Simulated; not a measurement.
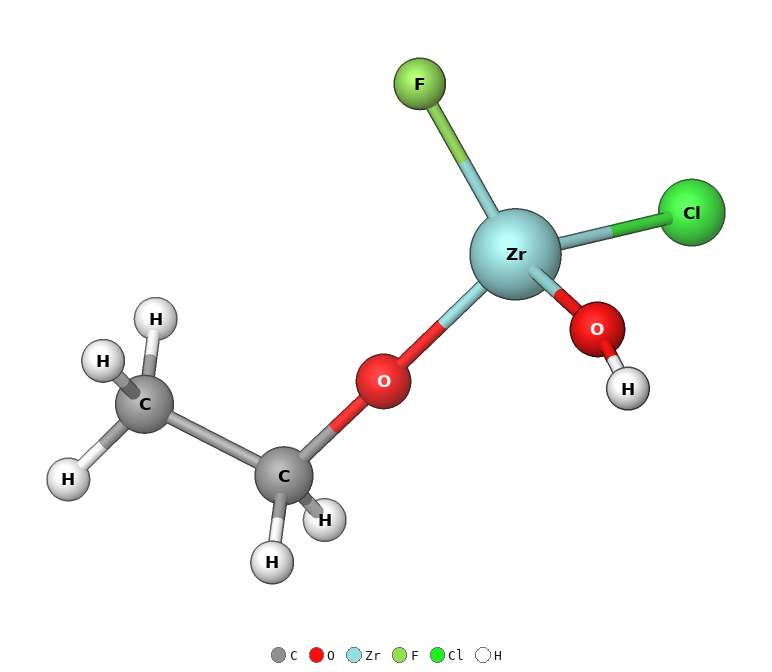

Starting geometry of the run.

Input:

```yaml
crystal:
  periodic: [false, false, false]
  atoms:
    - {symbol: C, position_ang: [-2.165470, -0.141938, 0.284392]}
    - {symbol: C, position_ang: [-0.865199, -0.753866, 0.751362]}
    - {symbol: O, position_ang: [0.220466, -0.257996, 0.019105]}
    - {symbol: Zr, position_ang: [1.683396, 0.454532, -0.942986]}
    - {symbol: O, position_ang: [3.020229, 1.105493, 0.253566]}
    - {symbol: F, position_ang: [1.045445, 1.901589, -2.014445]}
    - {symbol: Cl, position_ang: [2.577534, -1.261704, -2.316560]}
    - {symbol: H, position_ang: [-2.999750, -0.540943, 0.866347]}
    - {symbol: H, position_ang: [-2.341840, -0.367942, -0.769271]}
    - {symbol: H, position_ang: [-2.148436, 0.943187, 0.406212]}
    - {symbol: H, position_ang: [-0.889383, -1.843325, 0.636081]}
    - {symbol: H, position_ang: [-0.697988, -0.538826, 1.813102]}
    - {symbol: H, position_ang: [3.560996, 1.301751, 1.013105]}
basis:
  gaussian: {orbitals: def2-SVP}
hamiltonian: {xc: {name: PBE}}
correlation: {method: rpa}
md: {timestep: 1 fs, n_steps: 20, ensemble: nvt_langevin, temperature: 300, initial_velocities: maxwell_boltzmann, friction: 0.01, seed: 677}
```

Command:

```sh
dft run in.yaml --threads 2 --pin off --events-out ev --progress --plain --max-ram 31744MiB --backend cpu
```

Result:

```
Error: forces are implemented only for Hartree–Fock and Kohn–Sham states of molecules, for MP2, coupled cluster and FCI on these and for active spaces without a correction or with SC-NEVPT2: ask for no forces
```

The input was rejected before any iteration.

Time and hardware: the run behind this (13 atoms in its input) lasted 0.05 s of wall time on 2 threads of AMD EPYC 7R13. The host was shared, and the program was a development build.
